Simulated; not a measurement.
## BN2H7: geometry relaxation (part 2 of 2)

The same run, continued: BN2H7; RKS B3LYP-D4/6-31G*. The input holds or restrains some coordinates. It belongs to a series of runs on one base structure; here: pulled along the bonds that form and break, towards end A.

Geometry of the input (Å):
```
B  0.0000  0.0000  0.0000
H  0.0000  0.0000  1.5400
N  1.3423  0.0000  -0.7750
H  1.8089  -0.9179  -1.0268
H  1.7937  0.9179  -1.0532
H  -1.0305  0.0000  -0.5950
N  0.0829  1.7537  0.5833
H  0.4765  1.9752  1.5423
H  -0.2631  2.5370  -0.0414
H  0.0424  0.8968  1.5631
```

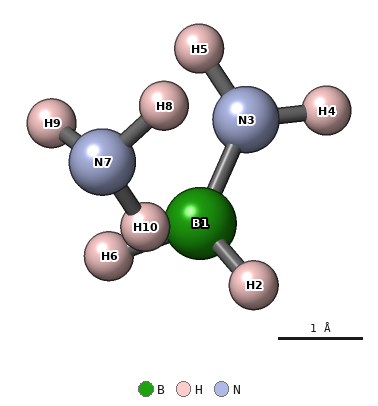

Figure 1. The geometry at step 7 of the log (ball-and-stick view, seen at a tilt; atoms are numbered from 1 in the order of the input).

Log, continued:
```
relax step  13: F+E_penalty+E_count = -3771.27157866 eV  Δ(F+E_penalty+E_count) = -5.406e-3 eV  max|allowed force component| = 9.857e-1 eV/Å  E_restraint = 0.00981599 eV  max|allowed force component, restraints' pulls added| = 1.491e-1 eV/Å  Δτ_max = 0.0961 Å  (23 SCF iters, accepted)
  distance B 0 - N 6 = 2.7597 Å
  distance H 9 - H 1 = 1.8686 Å
  distance B 0 - H 1 = 1.1934 Å
  distance H 9 - N 6 = 1.0382 Å
729 factors; integrals over basis functions are off by at most 3.8e-4 eV
mean field evaluation 96: about -3762.1854 eV, gradient 6.8e1 eV
mean field -3771.10296922 eV, -138.5854779734 hartree, gradient 5.1e-5 eV, S^2 0.000000; 1 other end points of the search recorded, 0 dependent functions left out
the calculation of the forces begins
reference -3771.10316979 eV, -138.5854853444 hartree; 13, 13 occupied and 46, 46 virtual orbitals, 729 factors
Total energy: -3771.27177923 eV, -138.5916816271 hartree
Atom 0 at     0.077104    -0.092799    -0.164888 Å, force    -0.027217    -0.274662    -0.272273 eV/Å
Atom 1 at    -0.074802    -0.528528     0.935661 Å, force     0.015378    -0.238529    -0.000815 eV/Å
Atom 2 at     1.338468    -0.168294    -0.757333 Å, force     0.030472     0.063415    -0.149059 eV/Å
Atom 3 at     2.151920    -0.552714    -0.297700 Å, force     0.013653    -0.004578     0.024293 eV/Å
Atom 4 at     1.522845     0.133676    -1.707604 Å, force    -0.025645    -0.032858     0.139479 eV/Å
Atom 5 at    -0.849038     0.303822    -0.810571 Å, force     0.022386     0.032275     0.023101 eV/Å
Atom 6 at    -0.013749     2.203804     1.362714 Å, force    -0.192902    -0.528471     0.242627 eV/Å
Atom 7 at     0.943653     2.204294     1.011021 Å, force    -0.076774    -0.000914    -0.013497 eV/Å
Atom 8 at    -0.614654     2.445187     0.574188 Å, force     0.075678    -0.001387     0.062684 eV/Å
Atom 9 at    -0.228649     1.214253     1.591813 Å, force     0.164971     0.985709    -0.056540 eV/Å
Dipole moment:     0.426239    -0.198322    -0.434385 e Å
```

Trajectory as extended XYZ (Å, eV, eV/Å), 13 frames, from step=1 to step=13:
```
10
Properties=species:S:1:pos:R:3:forces:R:3 step=1 energy=-3765.98895
B     0.0000    0.0000    0.0000    4.1482   5.0605  -0.8350
H     0.0000    0.0000    1.5400    0.1518  -2.2999   0.2175
N     1.3423    0.0000   -0.7750   -1.2722  -1.6551   0.8616
H     1.8089   -0.9179   -1.0268   -0.5847   1.9135  -0.0298
H     1.7937    0.9179   -1.0532   -0.6496  -1.9180   0.9608
H    -1.0305    0.0000   -0.5950   -0.5046  -1.0491   0.9475
N     0.0829    1.7537    0.5833    0.1183   0.8286  -1.2374
H     0.4765    1.9752    1.5423    0.6542   1.8974  -2.0086
H    -0.2631    2.5370   -0.0414    0.2384  -0.8081   1.8321
H     0.0424    0.8968    1.5631   -2.2998  -1.9698  -0.7087
10
Properties=species:S:1:pos:R:3:forces:R:3 step=2 energy=-3765.84884
B     0.0214   -0.1122    0.0120    2.6916   3.7221   0.0758
H    -0.0054   -0.1781    1.4612    0.1107  -1.2110  -1.2027
N     1.3339   -0.0163   -0.7683   -0.7601  -1.1215   0.6122
H     1.8076   -0.9058   -1.0301   -0.2231   1.3494   0.0286
H     1.7844    0.9001   -1.0412   -0.8425  -1.8954   0.7556
H    -1.0301   -0.0138   -0.5817   -0.0638  -0.6797   0.8309
N     0.0887    1.8711    0.6353    1.0417  -2.9733   0.8359
H     0.4942    2.0156    1.5464    2.1402   3.9984  -0.3514
H    -0.2667    2.5549   -0.0292   -0.7562   0.2060   1.4794
H     0.0251    1.0472    1.5330   -3.3385  -1.3950  -3.0644
10
Properties=species:S:1:pos:R:3:forces:R:3 step=3 energy=-3766.36120
B     0.0377   -0.2611    0.0268    1.3795   3.6538  -0.1164
H     0.0024   -0.3382    1.3506    0.1086  -1.3586  -1.6364
N     1.3266   -0.0317   -0.7607   -0.6550  -1.2058   0.6101
H     1.8099   -0.8937   -1.0297    0.2753   0.7676  -0.0233
H     1.7704    0.8773   -1.0333   -0.9896  -1.6050   0.5624
H    -1.0256   -0.0185   -0.5711    0.3991  -0.7858   0.7505
N     0.1038    1.9716    0.7139    0.5997  -3.6320   0.8486
H     0.5412    2.0894    1.5635    3.6188   5.2880   1.2675
H    -0.2828    2.5616   -0.0079   -0.8338   0.0197   1.3420
H    -0.0305    1.2061    1.4852   -3.9026  -1.1418  -3.6049
10
Properties=species:S:1:pos:R:3:forces:R:3 step=4 energy=-3767.80999
B     0.0412   -0.3632    0.0074    1.2418   3.6638  -0.9475
H     0.0306   -0.4811    1.2212    0.0371  -1.3911  -0.3237
N     1.3151   -0.0661   -0.7496   -0.7454  -1.2571   0.5801
H     1.8263   -0.8905   -1.0273    0.6563   0.1602   0.0239
H     1.7363    0.8328   -1.0214   -0.9047  -0.9143   0.2011
H    -1.0010   -0.0475   -0.5507    0.0444  -0.6343   0.3678
N     0.1055    2.0811    0.7976    0.8037  -3.0499   2.1395
H     0.6445    2.2272    1.6105    2.2726   3.8612  -0.2903
H    -0.3011    2.5674    0.0239   -0.4424   0.2979   0.8040
H    -0.1443    1.3026    1.4257   -2.9634  -0.7364  -2.5549
10
Properties=species:S:1:pos:R:3:forces:R:3 step=5 energy=-3769.15637
B     0.0587   -0.3519   -0.0319    0.7712   2.0286  -0.4204
H     0.0471   -0.5870    1.1523    0.0273  -1.1208  -0.1282
N     1.3183   -0.1139   -0.7542   -0.8348  -1.5598   0.5198
H     1.8818   -0.9090   -1.0091    0.5385   0.0639   0.3169
H     1.6838    0.7698   -1.0344   -0.2686   0.4025  -0.4888
H    -1.0055   -0.0914   -0.5459    0.0174  -0.0130   0.1116
N     0.0845    2.1800    0.9183   -1.7065  -3.8333   1.1354
H     0.7517    2.3873    1.6002    1.5989   2.0580   0.0213
H    -0.2973    2.6050    0.0840    0.3632   0.1088   0.7554
H    -0.2701    1.2737    1.3580   -0.5066   1.8651  -1.8230
10
Properties=species:S:1:pos:R:3:forces:R:3 step=6 energy=-3769.81023
B     0.0677   -0.3042   -0.0480    0.6795   1.2907  -0.6616
H     0.0323   -0.5927    1.1159    0.1434  -1.0948  -0.0842
N     1.3308   -0.1203   -0.7612   -0.7653  -1.0606   0.6759
H     1.9718   -0.9045   -0.8560    0.2874   0.6027   0.4767
H     1.6108    0.7335   -1.2170   -0.3326  -0.2682  -0.6029
H    -0.9972   -0.0545   -0.5663    0.1861   0.3088   0.0918
N    -0.0007    2.2221    1.0324   -1.4383  -2.3433   1.8486
H     0.8540    2.3471    1.5499    0.5178   0.8730  -1.0692
H    -0.2798    2.5657    0.1147    0.7921  -0.3085   0.5958
H    -0.3367    1.2704    1.3728   -0.0699   2.0002  -1.2709
10
Properties=species:S:1:pos:R:3:forces:R:3 step=7 energy=-3770.51169
B     0.0717   -0.2303   -0.0439    0.7306  -0.1028  -0.8915
H     0.0198   -0.6448    1.0706    0.1613  -0.7875   0.0472
N     1.3213   -0.1505   -0.7657   -0.7130  -0.0619   0.4319
H     2.0552   -0.8602   -0.7123   -0.0949   0.7771   0.4883
H     1.5378    0.6489   -1.3603   -0.2478  -0.7728  -0.3615
H    -0.9870    0.0348   -0.5591    0.3050   0.5953   0.0411
N    -0.1081    2.2660    1.1888    0.4260  -1.6023   0.2171
H     0.9043    2.3886    1.4670   -1.3626  -0.2934  -0.7070
H    -0.2317    2.4996    0.1906    0.3386  -0.0490   0.6039
H    -0.3304    1.2105    1.2616    0.4568   2.2974   0.1305
10
Properties=species:S:1:pos:R:3:forces:R:3 step=8 energy=-3770.89039
B     0.0626   -0.2111   -0.0544    0.8751  -0.0135  -1.0765
H     0.0073   -0.6487    1.0522    0.1232  -0.6236  -0.0210
N     1.3159   -0.1503   -0.7627   -0.5960   0.1604   0.1249
H     2.1179   -0.7668   -0.5641   -0.5127   0.9142   0.1151
H     1.4774    0.5454   -1.5141   -0.2090  -1.1717   0.4315
H    -0.9744    0.1268   -0.5832    0.4483   0.2822   0.1056
N    -0.1130    2.2304    1.2179    0.3576  -0.5587   0.2038
H     0.8932    2.3451    1.4249   -0.5423  -0.1557  -0.1369
H    -0.2269    2.4864    0.2356   -0.0461  -0.0853   0.1413
H    -0.3070    1.2055    1.2852    0.1018   1.2518   0.1121
10
Properties=species:S:1:pos:R:3:forces:R:3 step=9 energy=-3771.15064
B     0.0615   -0.1878   -0.0926    0.0959  -0.0554  -0.4526
H    -0.0145   -0.6454    1.0059    0.0511  -0.4467  -0.0127
N     1.2971   -0.1574   -0.7568    0.1026   0.0867  -0.1104
H     2.1367   -0.6311   -0.4184   -0.3364   0.4449  -0.0577
H     1.4473    0.4074   -1.5962   -0.0603  -0.5832   0.2526
H    -0.9356    0.2068   -0.6412    0.2502   0.0763   0.0414
N    -0.0817    2.2107    1.2596    0.1652  -0.5054   0.1817
H     0.9393    2.3024    1.3286   -0.3168  -0.0695  -0.0437
H    -0.3205    2.4652    0.3009   -0.0219  -0.0473   0.0982
H    -0.2764    1.1918    1.3475    0.0704   1.0996   0.1031
10
Properties=species:S:1:pos:R:3:forces:R:3 step=10 energy=-3771.24326
B     0.0567   -0.1514   -0.1330    0.0585  -0.0181  -0.2090
H    -0.0463   -0.6092    0.9650    0.0075  -0.2936  -0.0181
N     1.3080   -0.1374   -0.7484    0.0795  -0.1227  -0.1272
H     2.1357   -0.5448   -0.3330   -0.0211   0.0669   0.0116
H     1.4697    0.2270   -1.6796   -0.0464  -0.0607   0.0795
H    -0.8976    0.2692   -0.7175    0.0064  -0.0472  -0.0468
N    -0.0533    2.1970    1.3104   -0.1264  -0.4197   0.2738
H     0.9588    2.2889    1.2255   -0.0482  -0.0415  -0.0518
H    -0.4427    2.4379    0.4007    0.0124  -0.0158   0.0391
H    -0.2360    1.1857    1.4472    0.0778   0.9524   0.0489
10
Properties=species:S:1:pos:R:3:forces:R:3 step=11 energy=-3771.26617
B     0.0494   -0.1184   -0.1625    0.0297  -0.1251  -0.2416
H    -0.1121   -0.5705    0.9301    0.0030  -0.2677  -0.0097
N     1.3179   -0.1655   -0.7423   -0.0080   0.0223  -0.0145
H     2.1365   -0.5348   -0.2790   -0.0046  -0.0244   0.0131
H     1.5113    0.1961   -1.6660    0.0106  -0.0265  -0.0161
H    -0.8683    0.3135   -0.7979    0.0163  -0.0379  -0.0013
N    -0.0130    2.1927    1.3385   -0.0729  -0.4686   0.3255
H     0.9578    2.2802    1.0433    0.0090  -0.0093  -0.0272
H    -0.5783    2.3804    0.5133   -0.0297   0.0033   0.0112
H    -0.1480    1.1890    1.5598    0.0465   0.9339  -0.0393
10
Properties=species:S:1:pos:R:3:forces:R:3 step=12 energy=-3771.23565 accepted=F
B     0.0602   -0.0858   -0.1846    0.0029  -0.2388  -0.2804
H    -0.1396   -0.5264    0.9074    0.0102  -0.2359  -0.0379
N     1.3402   -0.1811   -0.7388   -0.0773   0.0950   0.0172
H     2.1438   -0.5467   -0.2474   -0.0077  -0.0454   0.0092
H     1.5559    0.1483   -1.6698    0.0251  -0.0135   0.0005
H    -0.8340    0.3426   -0.8587    0.0534  -0.0187   0.0501
N     0.0261    2.1932    1.3691    0.0260  -0.2272  -0.8892
H     0.9444    2.2160    0.8592   -1.1461  -0.0981   0.5487
H    -0.7146    2.3998    0.6559    0.8975  -0.2085   0.7431
H    -0.1292    1.2029    1.6450    0.2161   0.9911  -0.1613
10
Properties=species:S:1:pos:R:3:forces:R:3 step=13 energy=-3771.27158
B     0.0771   -0.0928   -0.1649   -0.0272  -0.2747  -0.2723
H    -0.0748   -0.5285    0.9357    0.0154  -0.2385  -0.0008
N     1.3385   -0.1683   -0.7573    0.0305   0.0634  -0.1491
H     2.1519   -0.5527   -0.2977    0.0137  -0.0046   0.0243
H     1.5228    0.1337   -1.7076   -0.0256  -0.0329   0.1395
H    -0.8490    0.3038   -0.8106    0.0224   0.0323   0.0231
N    -0.0137    2.2038    1.3627   -0.1929  -0.5285   0.2426
H     0.9437    2.2043    1.0110   -0.0768  -0.0009  -0.0135
H    -0.6147    2.4452    0.5742    0.0757  -0.0014   0.0627
H    -0.2286    1.2143    1.5918    0.1650   0.9857  -0.0565
```

Results in brief:

- outcome: converged under the restraints of the input
- total energy: −3771.2718 eV
- mean-field energy: −3771.1032 eV
- largest force (length of the vector) at the end, held atoms and coordinates included: 1.001 eV/Å
- hardware: 1 thread of Arm Neoverse V1, 24 GiB of memory available, shared host
- wall time: 26 s
- peak memory: 0.11 GiB
